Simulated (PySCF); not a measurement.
```xyz
21

C     3.0010    0.8151    0.5032
C     2.0363   -0.3426    0.7197
Si    0.5321   -0.2545   -0.4312
N    -0.5267   -1.6277   -0.2311
B    -1.8835   -1.5729    0.0701
C    -2.5737   -0.1613    0.3052
C    -1.8785    1.0326   -0.3477
N    -0.4690    1.0641    0.0095
H     2.5126    1.7635    0.7126
H     3.3479    0.8338   -0.5272
H     3.8703    0.7301    1.1537
H     2.5666   -1.2782    0.5411
H     1.7246   -0.3569    1.7642
H     0.9763   -0.3003   -1.8450
H    -0.1026   -2.5348   -0.3475
H    -2.4972   -2.5685    0.1919
H    -2.5936    0.0075    1.3863
H    -3.6169   -0.1647   -0.0178
H    -2.0078    0.9714   -1.4375
H    -2.3416    1.9656   -0.0100
H    -0.0857    1.9958   -0.0082
```

Geometry: GFN2-xTB.

All numbers below come from PySCF, PBE0/pcSseg-1, SCF density, gas phase, non-relativistic.

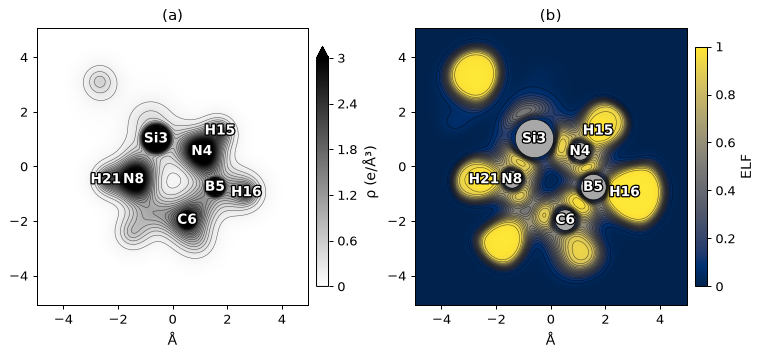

C4H13BN2Si. (a) electron density; (b) ELF on the plane of atoms N4, B5 and C6. Grey discs cover the atomic cores in the ELF map.

**What do the fields say about this system?**

- The plane passes through Si, N, B, C and H nuclei.
- B–N (1.39 Å): ρ is about 1.9 e/Å³ halfway; the ELF peaks at about 0.95 between the atoms (a short, strongly polar bond).
- C–B (1.59 Å): the density is about 1.4 e/Å³ at the midpoint; the ELF peaks at about 1 between the atoms (a covalent bond).
- Si–N (1.71 Å): ρ is about 1.1 e/Å³ halfway; the ELF peaks at about 0.90 between the atoms, as expected for a polar covalent bond.
- N–H (1.01 Å): ρ at the midpoint is about 2.8 e/Å³; the ELF climbs to about 1 towards the hydrogen, as it does in any bond to H (an ordinary covalent bond to hydrogen).

Run time: the PBE0/pcSseg-1 NMR shielding run behind this (21 atoms in its input) needed 86 s of wall time on one thread of Arm Neoverse N1, with a peak memory of 1 GiB. The host was shared, so the time is rough.
